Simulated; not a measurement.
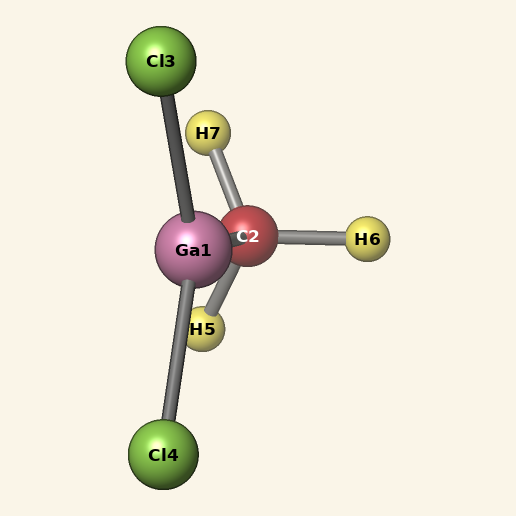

C2 lies behind Ga1. The molecule seen a little off the Ga1–C2 bond, Ga1 in front. Distant atoms are faded towards the background colour. The computed structure is the end point of a PBE0-D4/def2-TZVP optimisation.

What is the torsion angle Cl3–Ga1–C2–H5? The sign is positive where the front bond must turn clockwise to cover the back bond.

−149°, anticlinal.

Timing: the PBE0-D4/def2-TZVP relaxation behind this (7 atoms in its input) took 4 s of wall time on one NVIDIA H100 GPU, with 11 threads of AMD EPYC 7R13. The host was shared with other jobs. The program was a development build.
